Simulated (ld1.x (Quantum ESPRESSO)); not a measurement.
# An RRKJ potential for Ir, from input to tests

Do these settings give a usable potential? It is generated, then checked for transferability, scattering, ghosts and hardness.

Method: ld1.x (Quantum ESPRESSO) 7.5, LDA (PW92), scalar-relativistic.

## Step 1: The atom and the settings

Typed settings, in words:

```
element                        : iridium (Ir, Z = 77)
type                           : norm-conserving RRKJ (Kleinman–Bylander form)
frozen core                    : [Kr] 4d10 4f14
valence charge                 : 17
reference configuration        : 5s2 5p6 5d7 6s2 6p0
partial waves                  : 5p (bound): rc 1.75 bohr; 5d (bound): rc 1.45 bohr; 5s (bound): rc 1.20 bohr
occupied shells without a wave : 6s
local potential                : the s channel
core correction                : not asked for
```

The nodes and maxima of the atom's own shells, from an earlier all-electron run, set the scale for the radii.

All-electron outer shells of the reference configuration (LDA (PW92), scalar-relativistic, ld1.x):

```json
{"shell": "4d", "level (eV)": "-290.87", "outermost node (bohr)": "0.21", "outermost maximum (bohr)": "0.42"}
{"shell": "5s", "level (eV)": "-98.30", "outermost node (bohr)": "0.50", "outermost maximum (bohr)": "0.89"}
{"shell": "4f", "level (eV)": "-62.54", "outermost node (bohr)": "–", "outermost maximum (bohr)": "0.39"}
{"shell": "5p", "level (eV)": "-54.92", "outermost node (bohr)": "0.54", "outermost maximum (bohr)": "1.01"}
{"shell": "5d", "level (eV)": "-7.36", "outermost node (bohr)": "0.59", "outermost maximum (bohr)": "1.31"}
{"shell": "6s", "level (eV)": "-6.58", "outermost node (bohr)": "1.17", "outermost maximum (bohr)": "2.38"}
{"shell": "6p", "level (eV)": "-1.35", "outermost node (bohr)": "1.39", "outermost maximum (bohr)": "3.43"}
```

## Step 2: Generating the potential

Input file Ir.in:

```
 &input
   title='Ir', zed=77., rel=1, dft='PW', iswitch=3,
   config='[Xe] 4f14 5d7 6s2 6p0',
   nld=3, rlderiv=1.90, eminld=-9.0, emaxld=5.0, deld=0.04
 /
 &inputp
   pseudotype=2, tm=.false., rho0=0.005, lloc=0,
   nlcc=.false.,
   file_pseudopw='Ir.UPF', file_wfcaegen='ae.wfc', file_wfcncgen='nc.wfc', file_beta='beta', file_chi='chi'
 /
3
5P  2  1   6.00   0.00  1.75  1.75  0.0
5D  3  2   7.00   0.00  1.45  1.45  0.0
5S  1  0   2.00   0.00  1.20  1.20  0.0
 &test
   configts(1)='5s2 5p6 5d7 6s2 6p0'
 /
```

Launch:

```
$ ld1.x < Ir.in > Ir.out
```

Output in Ir.out (without the banner and most projector matrices):

```text
     Program LD1 v.7.5
     --------------------------- All-electron run ----------------------------

     Ir
     scalar relativistic calculation

     atomic number is 77.00
     dft =PW   lsd =0 sic =0 latt =0  beta=0.20 tr2=1.0E-14
     Exchange-correlation= PW
                           (   1   4   0   0   0   0   0)
     mesh =1277 r(mesh) = 100.10249 a.u. xmin = -7.00 dx = 0.01250
     1 Ry =  13.60569312 eV, c = 137.03599908

     n l     nl                  e(Ry)          e(Ha)          e(eV)
     1 0     1S 1( 2.00)     -5591.5124     -2795.7562    -76076.4021
     2 0     2S 1( 2.00)      -978.2355      -489.1177    -13309.5718
     2 1     2P 1( 6.00)      -850.1016      -425.0508    -11566.2216
     3 0     3S 1( 2.00)      -228.7718      -114.3859     -3112.5995
     3 1     3P 1( 6.00)      -191.3141       -95.6570     -2602.9609
     4 0     4S 1( 2.00)       -48.7543       -24.3771      -663.3359
     4 1     4P 1( 6.00)       -36.4659       -18.2330      -496.1443
     3 2     3D 1(10.00)      -150.0329       -75.0164     -2041.3010
     5 0     5S 1( 2.00)        -7.2248        -3.6124       -98.2977
     5 1     5P 1( 6.00)        -4.0369        -2.0184       -54.9245
     4 2     4D 1(10.00)       -21.3783       -10.6892      -290.8667
     4 3     4F 1(14.00)        -4.5965        -2.2983       -62.5389
     5 2     5D 1( 7.00)        -0.5406        -0.2703        -7.3556
     6 0     6S 1( 2.00)        -0.4839        -0.2420        -6.5842
     6 1     6P 1( 0.00)        -0.0989        -0.0495        -1.3462

     final scf error:  6.0E-15 reached in  28 iterations

     Etot =  -35634.989436 Ry,  -17817.494718 Ha, -484838.730706 eV

     Ekin =   39618.091542 Ry,   19809.045771 Ha,  539031.595643 eV
     Encl =  -88452.404794 Ry,  -44226.202397 Ha,-1203456.275621 eV
     Eh   =   13871.341209 Ry,    6935.670605 Ha,  188729.211698 eV
     Exc  =    -672.017393 Ry,    -336.008697 Ha,   -9143.262425 eV

     normalization and overlap integrals

     s(1S/1S) =  1.000000  <r> =   0.0174  <r2> =    0.0004  r(max) =   0.0108
     s(2S/2S) =  1.000000  <r> =   0.0736  <r2> =    0.0064  r(max) =   0.0620
     s(2P/2P) =  1.000000  <r> =   0.0663  <r2> =    0.0054  r(max) =   0.0514
     s(3S/3S) =  1.000000  <r> =   0.1906  <r2> =    0.0415  r(max) =   0.1749
     s(3P/3P) =  1.000000  <r> =   0.1914  <r2> =    0.0425  r(max) =   0.1749
     s(4S/4S) =  1.000000  <r> =   0.4236  <r2> =    0.2025  r(max) =   0.3990
     s(4P/4P) =  1.000000  <r> =   0.4508  <r2> =    0.2311  r(max) =   0.4195
     s(3D/3D) =  1.000000  <r> =   0.1733  <r2> =    0.0352  r(max) =   0.1414
     s(5S/5S) =  1.000000  <r> =   0.9766  <r2> =    1.0710  r(max) =   0.8880
     s(5P/5P) =  1.000000  <r> =   1.1329  <r2> =    1.4540  r(max) =   1.0062
     s(4D/4D) =  1.000000  <r> =   0.4787  <r2> =    0.2651  r(max) =   0.4247
     s(4F/4F) =  1.000000  <r> =   0.5352  <r2> =    0.3510  r(max) =   0.3940
     s(5D/5D) =  1.000000  <r> =   1.7208  <r2> =    3.5710  r(max) =   1.3083
     s(6S/6S) =  1.000000  <r> =   2.8821  <r2> =    9.5138  r(max) =   2.3838
     s(6P/6P) =  1.000000  <r> =   4.4705  <r2> =   23.6944  r(max) =   3.4253

     ------------------------ End of All-electron run ------------------------

     --------------------- Generating NC pseudopotential ---------------------

      Generating local pot.: lloc=0, matching radius rcloc =   1.2000

      Wfc   5P  rcut= 1.744  Estimated cut-off energy=       60.65 Ry
      This function has    0 nodes for 0 < r <    1.744

      Wfc   5D  rcut= 1.464  Estimated cut-off energy=      107.84 Ry
      This function has    0 nodes for 0 < r <    1.464

     ------------------- End of pseudopotential generation -------------------

     [... the all-electron block is printed once more ...]


     Computing logarithmic derivative in   1.89168
     Computing logarithmic derivative in   1.89168
     Computing the partial wave expansion
       no projector for channel:   0
     R is outside the sphere for l=    1 j= 0.00
     R is outside the sphere for l=    2 j= 0.00

     ---------------------- Testing the pseudopotential ----------------------

     Ir
     scalar relativistic calculation

     atomic number is 77.00   valence charge is 17.00
     dft =PW   lsd =0 sic =0 latt =0  beta=0.20 tr2=1.0E-14
     mesh =1277 r(mesh) = 100.10249 xmin = -7.00 dx = 0.01250

     n l     nl             e AE (Ry)        e PS (Ry)    De AE-PS (Ry)
     1 0     5S   1( 2.00)       -7.22475       -7.22481        0.00006
     2 1     5P   1( 6.00)       -4.03688       -4.03688       -0.00000
     3 2     5D   1( 7.00)       -0.54062       -0.54063        0.00000
     2 0     6S   1( 2.00)       -0.48393       -0.50782        0.02389  !
     3 1     6P   1( 0.00)       -0.09895       -0.10285        0.00390

     eps = 2.0E-15  iter = 16

     Etot =  -35634.989436 Ry,  -17817.494718 Ha, -484838.730706 eV
     Etotps =  -211.143966 Ry,    -105.571983 Ha,   -2872.760003 eV

     Ekin =      64.739243 Ry,      32.369621 Ha,     880.822270 eV
     Encl =    -433.988577 Ry,    -216.994288 Ha,   -5904.715393 eV
     Ehrt =     173.975431 Ry,      86.987715 Ha,    2367.056320 eV
     Ecxc =     -20.198763 Ry,     -10.099381 Ha,    -274.818170 eV
     Epseu=       4.328700 Ry,       2.164350 Ha,      58.894970 eV

     ---------------------- End of pseudopotential test ----------------------
```

Run time: 2.4 s. Hardware: 1 thread of Neoverse-V1, shared host. (Generation and the later configuration tests together.)

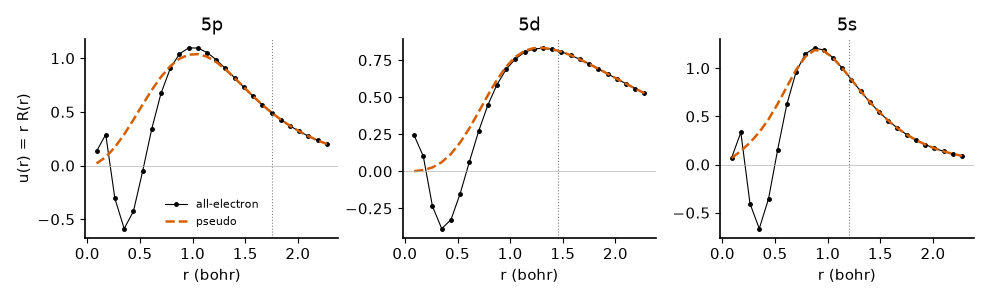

All-electron and pseudo partial waves (5p, 5d, 5s), with the matching radii dotted. The curves join 26 sampled radii, too few to resolve the innermost nodes.

[end of part 1 of 2]
